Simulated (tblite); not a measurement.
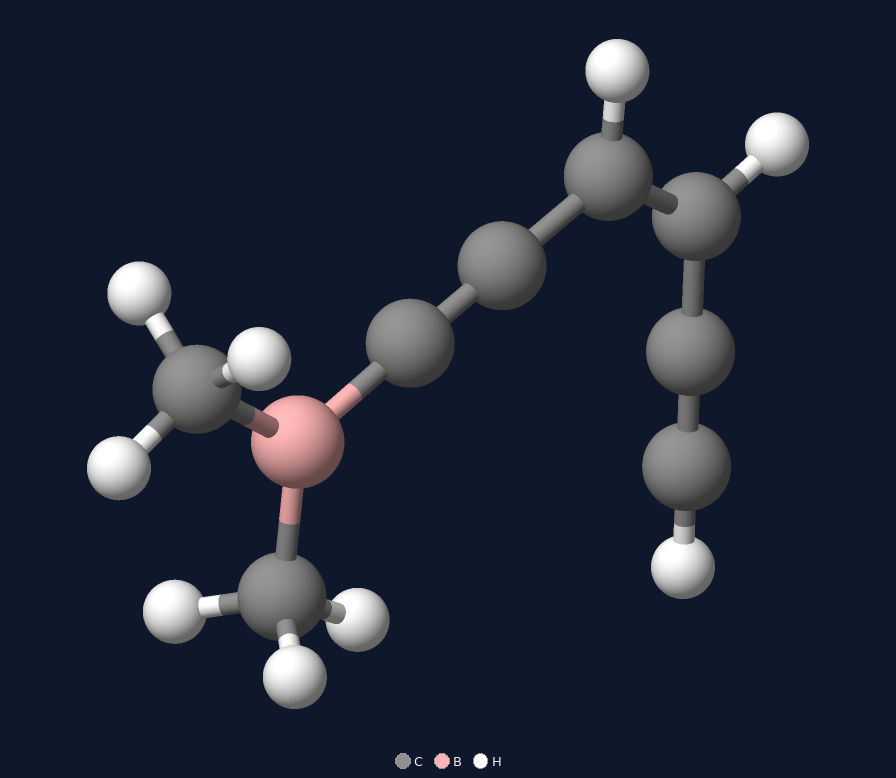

Source: calculation with tblite.

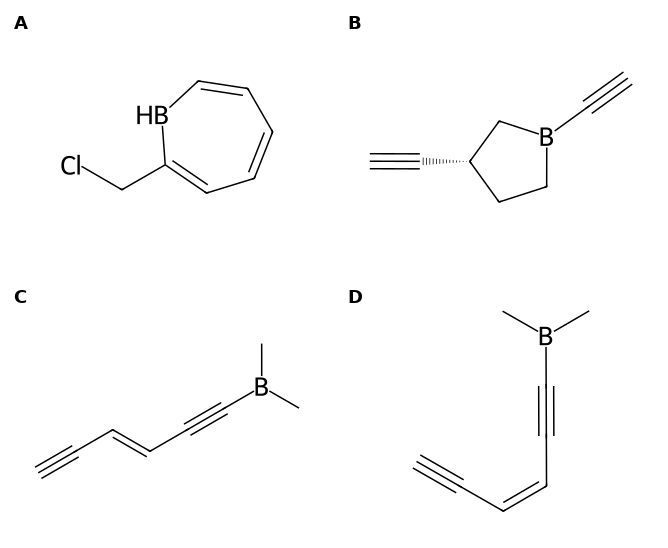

Question: Which structural formula matches the 3D model?

Answer: D, `C#C/C=C\C#CB(C)C`.

Run times: 4 timed runs behind this (inputs of 17 to 18 atoms) needed 0.5 to 0.68 s of wall time each, on one thread of various AMD EPYC, Arm Neoverse and Intel Xeon processors. The hosts were shared with other jobs.
